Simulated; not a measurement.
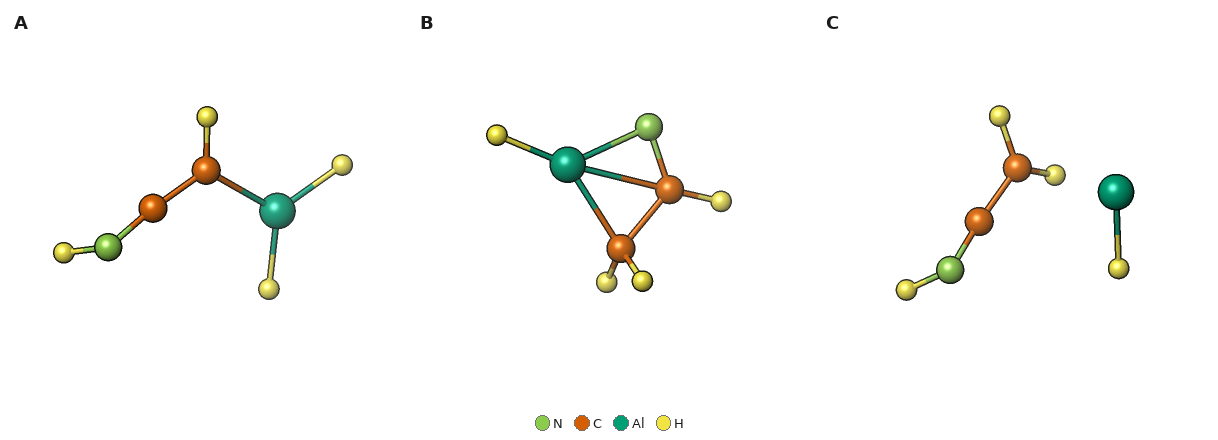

3 stationary structures of one formula. Geometries: PBE0-D4/def2-TZVP. Electronic energies: RHF-CCSD(T) (frozen core)/def2-TZVPP, without zero-point energy. No frequency run is at hand to confirm each as a minimum. Each is one conformer, not always the lowest.

Question: Rank them by energy, lowest first.

Answer: B is lowest (Cs); A lies 40.2 kJ/mol above it (C1), C lies 180.4 kJ/mol above it (C1).

Timing: 3 timed runs behind this (CCSD(T)/def2-TZVPP; inputs of 8 atoms) took 46 to 50 s of wall time each, on 2 threads of Arm Neoverse V1. The hosts were shared, and the program was a development build.
